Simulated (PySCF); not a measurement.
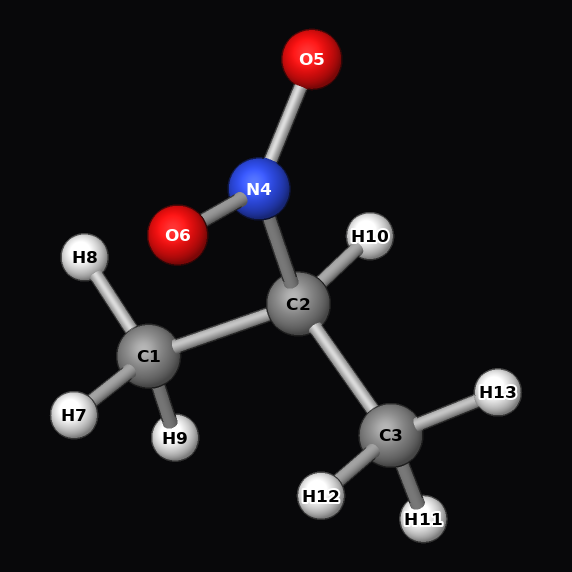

The questions are on isotropic NMR shieldings of the H atoms. Computed geometry: PBE0-D3(BJ)/def2-SVP optimisation. No frequency run is at hand to confirm it as a minimum. Properties computed with GIAO PBE0/pcSseg-2 NMR shielding, non-relativistic, gas phase (PySCF 2.14.0).

Which H atom is the most shielded (lowest chemical shift)?

Answer. H9, H11 (30.25 to 30.26 ppm).

Which H atom is the least shielded (highest chemical shift)?

Answer. H10 (26.73 ppm).

How wide is the range of H shifts?

Answer. 3.53 ppm.

Give the isotropic NMR shieldings of the H atoms atom by atom.

```csv
atom,σ (ppm)
H7,29.51
H8,29.78
H9,30.26
H10,26.73
H11,30.25
H12,29.54
H13,29.76
```

Timing: the PBE0/pcSseg-2 NMR shielding run behind this (13 atoms in its input) needed 41 s (wall time) on one thread of Arm Neoverse V1, with a peak memory of 1.3 GiB. The host was shared, so the time is rough.
